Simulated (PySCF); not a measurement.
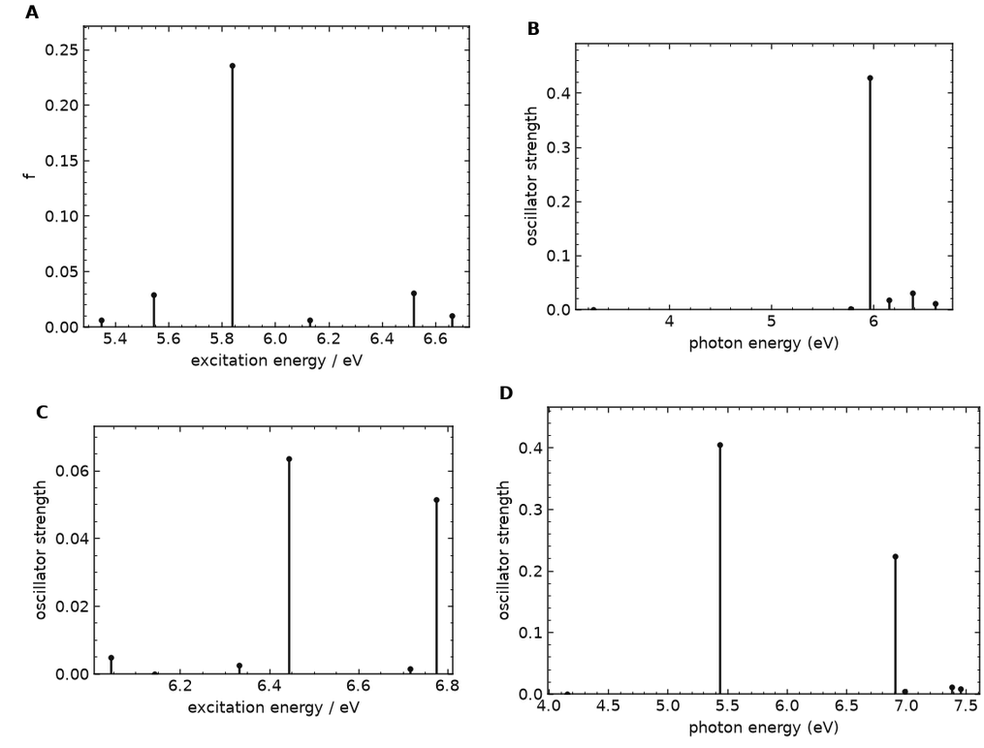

Vertical TDDFT excitations, PBE0/def2-SVPD, PySCF 2.14.0, at a GFN2-xTB geometry (no frequency check), gas phase. Each panel shows the lowest singlet states that were computed.

> Which panel belongs to which molecule?
1. C₆H₉⁺, SMILES CC(C)[c+]1cc1
2. C₅H₄F₂O, SMILES O=C=C(/C=C/F)CF
3. C₆H₆F₃N, SMILES FC(F)(F)C/C=C/C1=NC1
4. C₄H₇FS, SMILES CCS/C=C\F

A: 4 (S1 at 5.35 eV, brightest at 5.84 eV)
B: 2 (S1 at 3.25 eV, brightest at 5.96 eV)
C: 1 (S1 at 6.04 eV, brightest at 6.44 eV)
D: 3 (S1 at 4.16 eV, brightest at 5.44 eV)

Limits of at least one run: core orbitals are frozen in the response; one conformer of a flexible molecule; states above the negative HOMO energy depend on the basis; the tight-binding geometry is rougher than a DFT one and adds to the error.

Cost: 4 timed runs behind this (TDDFT PBE0/def2-SVPD; inputs of 12 to 16 atoms) took 23 to 71 s of wall time each, on one thread of Arm Neoverse V1 or Arm Neoverse V2. The hosts were shared, so the times are rough.
